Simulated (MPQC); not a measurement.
**C2H2S (ethynethiol) at HF/def2-SVPD**

What is the electronic atomisation energy of C2H2S (ethynethiol) at HF/def2-SVPD? 

The calculation is run with MPQC 2.3.1.

18 further runs of the same task are left out: 5 that didn't finish, 13 set aside as unsound or not needed.

### Step 1. The molecule

The species is C2H2S (5 atoms), meant as a singlet with charge 0. As SMILES, `C#CS`. Geometry: relaxed at PBE0-D4/def2-TZVP.

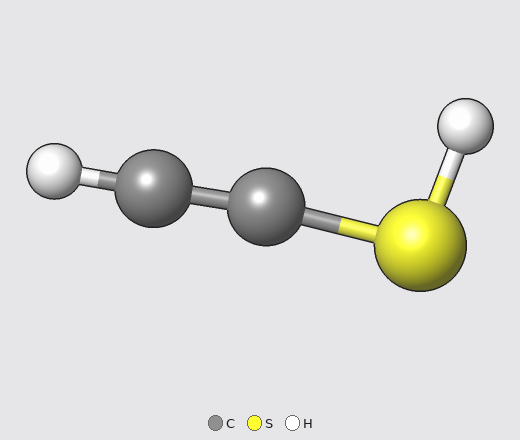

The structure, seen from a chosen angle (carbon grey, sulfur yellow, hydrogen white).

### Step 2. The energy at HF/def2-SVPD

Input file job.in:

```
% emacs should use -*- KeyVal -*- mode
molecule<Molecule>: (
   symmetry = c1
   unit = angstrom
   { atoms geometry } = {
      C  [ -1.196800    -0.342000     0.001900 ]
      C  [ 0.000700    -0.223700     0.026100 ]
      S  [ 1.678900    -0.197600     0.083400 ]
      H  [ -2.256800    -0.433400    -0.021800 ]
      H  [ 1.823900     1.123100    -0.131000 ]
   }
)
basis<GaussianBasisSet>: (
   name = "def2-SVPD"
   molecule = $:molecule
   basisdir = "."
   puream = yes
)
mpqc: (
   checkpoint = no
   savestate = no
   restart = no
   do_energy = yes
   do_gradient = no
   optimize = no
   mole<CLHF>: (
      molecule = $:molecule
      basis = $:basis
      total_charge = 0
      memory = 1000000000
      print_evals = yes
      print_npa = yes
      maxiter = 120
      value_accuracy = 1e-08
      guess_wavefunction<CLHF>: (
         molecule = $:molecule
         total_charge = 0
         memory = 1000000000
         value_accuracy = 1e-3
         basis<GaussianBasisSet>: (
            name = "MINI (Huzinaga)"
            molecule = $:molecule
         )
      )
   )
)
```

The basis set def2-SVPD is read from a file made from the Basis Set Exchange's data (not shown).

The run is started by

```
mpqc job.in > job.out
```

Standard output:

```text
MPQC: Massively Parallel Quantum Chemistry
                                   Version 2.3.1

  Using IntegralV3 by default for molecular integrals evaluation

      CLSCF::init: total charge = 0

      docc = [ 15 ]
      nbasis = 21

  CLSCF::init: total charge = 0

  docc = [ 15 ]
  nbasis = 83

  Molecular formula C2H2S

  MPQC options:
    matrixkit     = <ReplSCMatrixKit>
    restart       = no
    checkpoint    = no
    savestate     = no
    do_energy     = yes
    do_gradient   = no
    optimize      = no
    write_pdb     = no
    print_mole    = yes
    print_timings = yes

  SCF::compute: energy accuracy = 1.0000000e-08

  nuclear repulsion energy =   78.9993872981

  integral intermediate storage = 291238 bytes
  integral cache = 999652986 bytes
  Projecting guess wavefunction into the present basis set

      SCF::compute: energy accuracy = 1.0000000e-03

      nuclear repulsion energy =   78.9993872981

      integral intermediate storage = 90563 bytes
      integral cache = 999905741 bytes
      Starting from core Hamiltonian guess

      Using symmetric orthogonalization.
      n(basis):            21
      Maximum orthogonalization residual = 2.18412
      Minimum orthogonalization residual = 0.0970777
      Beginning iterations.  Basis is MINI (Huzinaga).
      iter     1 energy = -471.5663285042 delta = 4.57118e-01
      iter     2 energy = -471.6845126321 delta = 6.33784e-02
      iter     3 energy = -471.6946584922 delta = 2.28817e-02
      iter     4 energy = -471.6954183134 delta = 6.24404e-03
      iter     5 energy = -471.6954946098 delta = 1.58025e-03

      HOMO is    15   A =  -0.415112
      LUMO is    16   A =   0.146508

      total scf energy = -471.6954946098

      Projecting the guess density.

        The number of electrons in the guess density = 30
        Using symmetric orthogonalization.
        n(basis):            83
        Maximum orthogonalization residual = 6.92973
        Minimum orthogonalization residual = 4.02255e-05
        The number of electrons in the projected density = 29.9804

  Beginning iterations.  Basis is def2-SVPD.
  iter     1 energy = -473.8164963135 delta = 1.14693e-01
  iter     2 energy = -474.1566354235 delta = 4.48095e-02
  iter     3 energy = -474.1707423581 delta = 7.85749e-03
  iter     4 energy = -474.1726230459 delta = 2.62960e-03
  iter     5 energy = -474.1729760207 delta = 9.11865e-04
  iter     6 energy = -474.1730212234 delta = 3.53945e-04
  iter     7 energy = -474.1730266353 delta = 1.12193e-04
  iter     8 energy = -474.1730275359 delta = 4.45325e-05
  iter     9 energy = -474.1730276356 delta = 1.16682e-05
  iter    10 energy = -474.1730276803 delta = 9.13017e-06
  iter    11 energy = -474.1730276914 delta = 4.01957e-06
  iter    12 energy = -474.1730276934 delta = 1.85284e-06
  iter    13 energy = -474.1730276936 delta = 5.79410e-07
  iter    14 energy = -474.1730276936 delta = 2.01184e-07
  iter    15 energy = -474.1730276936 delta = 2.73282e-08
  iter    16 energy = -474.1730276936 delta = 2.10109e-08

  A
        1  -91.97158    2.00000
        2  -11.26937    2.00000
        3  -11.25028    2.00000
        4   -9.00248    2.00000
        5   -6.69087    2.00000
        6   -6.68925    2.00000
        7   -6.68714    2.00000
        8   -1.08171    2.00000
        9   -0.97673    2.00000
       10   -0.73176    2.00000
       11   -0.65085    2.00000
       12   -0.54502    2.00000
       13   -0.48483    2.00000
       14   -0.40732    2.00000
       15   -0.35207    2.00000
       16    0.07761    0.00000
       17    0.08868    0.00000
       18    0.10819    0.00000
       19    0.11863    0.00000
       20    0.12603    0.00000
       21    0.14387    0.00000
       22    0.17674    0.00000
       23    0.19524    0.00000
       24    0.21466    0.00000
       25    0.23837    0.00000
       26    0.24573    0.00000
       27    0.26878    0.00000
       28    0.28374    0.00000
       29    0.30461    0.00000
       30    0.34728    0.00000
       31    0.37000    0.00000
       32    0.37159    0.00000
       33    0.38401    0.00000
       34    0.39607    0.00000
       35    0.40800    0.00000
       36    0.42998    0.00000
       37    0.43526    0.00000
       38    0.46289    0.00000
       39    0.46403    0.00000
       40    0.48612    0.00000
       41    0.52224    0.00000
       42    0.54217    0.00000
       43    0.54779    0.00000
       44    0.56397    0.00000
       45    0.56885    0.00000
       46    0.59333    0.00000
       47    0.67383    0.00000
       48    0.73954    0.00000
       49    0.82964    0.00000
       50    0.85400    0.00000
       51    0.90581    0.00000
       52    0.95668    0.00000
       53    1.00108    0.00000
       54    1.06179    0.00000
       55    1.06358    0.00000
       56    1.13574    0.00000
       57    1.17007    0.00000
       58    1.26032    0.00000
       59    1.26730    0.00000
       60    1.29734    0.00000
       61    1.32018    0.00000
       62    1.33535    0.00000
       63    1.37852    0.00000
       64    1.42813    0.00000
       65    1.50585    0.00000
       66    1.70980    0.00000
       67    1.74880    0.00000
       68    1.75828    0.00000
       69    1.78881    0.00000
       70    1.93373    0.00000
       71    1.95900    0.00000
       72    1.95963    0.00000
       73    1.99971    0.00000
       74    2.16946    0.00000
       75    2.19736    0.00000
       76    2.31577    0.00000
       77    2.31923    0.00000
       78    2.52051    0.00000
       79    2.56855    0.00000
       80    3.09476    0.00000
       81    3.11207    0.00000
       82    3.27529    0.00000
       83    4.17577    0.00000

  HOMO is    15   A =  -0.352073
  LUMO is    16   A =   0.077611

  total scf energy = -474.1730276936
Value of the MolecularEnergy: -474.1730276936

  Function Parameters:
    value_accuracy    = 3.042269e-09 (1.000000e-08) (computed)
    gradient_accuracy = 0.000000e+00 (1.000000e-06)
    hessian_accuracy  = 0.000000e+00 (1.000000e-04)

  Molecule:
    Molecular formula: C2H2S
    molecule<Molecule>: (
      symmetry = c1
      unit = "angstrom"
      {  n atoms                        geometry                     }={
         1     C [   -1.1968000000    -0.3420000000     0.0019000000]
         2     C [    0.0007000000    -0.2237000000     0.0261000000]
         3     S [    1.6789000000    -0.1976000000     0.0834000000]
         4     H [   -2.2568000000    -0.4334000000    -0.0218000000]
         5     H [    1.8239000000     1.1231000000    -0.1310000000]
      }
    )
    Atomic Masses:
       12.00000   12.00000   31.97207    1.00783    1.00783

  Electronic basis:
    GaussianBasisSet:
      nbasis = 83
      nshell = 35
      nprim  = 61
      name = "def2-SVPD"
  Natural Population Analysis:
     n   atom    charge     ne(S)     ne(P)     ne(D)
      1    C   -0.192182  2.983228  3.202358  0.006596
      2    C   -0.281123  2.953671  3.318968  0.008484
      3    S    0.075766  5.651690  10.235588  0.036956
      4    H    0.235434  0.761928  0.002638
      5    H    0.162104  0.830833  0.007063

  SCF Parameters:
    maxiter = 120
    density_reset_frequency = 10
    level_shift = 0.000000

  CLSCF Parameters:
    charge = 0
    ndocc = 15
    docc = [ 15 ]

                             CPU  Wall
mpqc:                      14.60 14.60
  NAO:                      0.01  0.01
  calc:                    14.58 14.58
    vector:                14.58 14.58
      density:              0.01  0.01
      evals:                0.04  0.04
      extrap:               0.02  0.02
      fock:                14.06 14.06
        accum:              0.00  0.00
        ao_gmat:           14.04 14.04
        init pmax:          0.00  0.00
        local data:         0.01  0.01
        setup:              0.00  0.00
        sum:                0.00  0.00
        symm:               0.01  0.01
      vector:               0.04  0.04
        density:            0.00  0.00
        evals:              0.00  0.00
        extrap:             0.00  0.00
        fock:               0.04  0.04
          accum:            0.00  0.00
          ao_gmat:          0.04  0.04
          init pmax:        0.00  0.00
          local data:       0.00  0.00
          setup:            0.00  0.00
          sum:              0.00  0.00
          symm:             0.00  0.00
  input:                    0.01  0.01
```

It took 15 s on 1 thread of Arm Neoverse V1, shared host; peak memory 0.5 GiB.

### Step 3. The C atom, same level

Input file job.in:

```
% emacs should use -*- KeyVal -*- mode
molecule<Molecule>: (
    symmetry = c1
    unit = bohr
    { atoms geometry } = {
        C  [ 0.00000000   0.00000000   0.00000000 ]
    }
)
basis<GaussianBasisSet>: (
    name = "def2-SVPD"
    molecule = $:molecule
    basisdir = "."
    puream = yes
)
mpqc: (
    checkpoint = no
    savestate = no
    restart = no
    do_energy = yes
    do_gradient = no
    optimize = no
    mole<UHF>: (
        molecule = $:molecule
        basis = $:basis
        total_charge = 0
        multiplicity = 3
        memory = 1000000000
        print_evals = yes
        print_npa = yes
        maxiter = 120
        value_accuracy = 1e-08
        guess_wavefunction<UHF>: (
            molecule = $:molecule
            total_charge = 0
            multiplicity = 3
            memory = 1000000000
            value_accuracy = 1e-3
            basis<GaussianBasisSet>: (
                name = "3-21G"
                molecule = $:molecule
            )
        )
    )
)
```

The basis set def2-SVPD is read from a file made from the Basis Set Exchange's data (not shown).

Run the same way, it converges to -37.64626 Eh (log not shown).

### Step 4. The H atom, same level

Input file input.in:

```
% H
molecule<Molecule>: (
  symmetry = c1
  unit = bohr
  { atoms geometry } = {
    H  [ 0.00000000     0.00000000     0.00000000 ]
  }
)
basis<GaussianBasisSet>: (
  name = "def2-SVPD"
  molecule = $:molecule
  basisdir = "."
  puream = yes
)
mpqc: (
  checkpoint = no
  savestate = no
  restart = no
  do_energy = yes
  do_gradient = no
  optimize = no
  mole<UHF>: (
    molecule = $:molecule
    basis = $:basis
    total_charge = 0
    multiplicity = 2
    memory = 1000000000
    print_evals = yes
    print_npa = yes
    maxiter = 120
    value_accuracy = 1e-08
    guess_wavefunction<UHF>: (
      molecule = $:molecule
      total_charge = 0
      multiplicity = 2
      memory = 1000000000
      value_accuracy = 1e-3
      basis<GaussianBasisSet>: (
        name = "3-21G"
        molecule = $:molecule
      )
    )
  )
)
```

The basis set def2-SVPD is read from a file made from the Basis Set Exchange's data (not shown).

Run the same way, it converges to -0.49928 Eh (log not shown).

### Step 5. The S atom

Input file input.in:

```
% emacs should use -*- KeyVal -*- mode
molecule<Molecule>: (
   symmetry = c1
   unit = angstrom
   { atoms geometry } = {
      S  [ 0.000000     0.000000     0.000000 ]
   }
)
basis<GaussianBasisSet>: (
   name = "def2-SVPD"
   molecule = $:molecule
   basisdir = "."
   puream = yes
)
mpqc: (
   checkpoint = no
   savestate = no
   restart = no
   do_energy = yes
   do_gradient = no
   optimize = no
   mole<UHF>: (
      molecule = $:molecule
      basis = $:basis
      total_charge = 0
      multiplicity = 3
      memory = 1000000000
      print_evals = yes
      print_npa = yes
      maxiter = 120
      value_accuracy = 1e-08
      guess_wavefunction<UHF>: (
         molecule = $:molecule
         total_charge = 0
         multiplicity = 3
         memory = 1000000000
         value_accuracy = 1e-3
         basis<GaussianBasisSet>: (
            name = "STO-3G"
            molecule = $:molecule
         )
      )
   )
)
```

The basis set def2-SVPD is read from a file made from the Basis Set Exchange's data (not shown).

Run the same way, it converges to -397.37146 Eh (log not shown).

### Step 6. Summary of results

At HF/def2-SVPD:

```
                     quantity          value
       molecule: total energy  -474.17303 Eh
        molecule: HOMO energy       -9.58 eV
        molecule: LUMO energy        2.11 eV
      molecule: HOMO–LUMO gap       11.69 eV
         C atom: total energy   -37.64626 Eh
                 C atom: ⟨S²⟩          2.010
         H atom: total energy    -0.49928 Eh
                 H atom: ⟨S²⟩          0.750
         S atom: total energy  -397.37146 Eh
                 S atom: ⟨S²⟩          2.009
electronic atomisation energy      13.891 eV
```

In words: Taking the molecule apart into free atoms costs 13.89 eV (1340 kJ/mol), before zero-point energy and without spin-orbit coupling. Hartree–Fock lacks the correlation of the bonding pairs, which as a rule makes this value much too low; in minimal bases other errors can mask that.
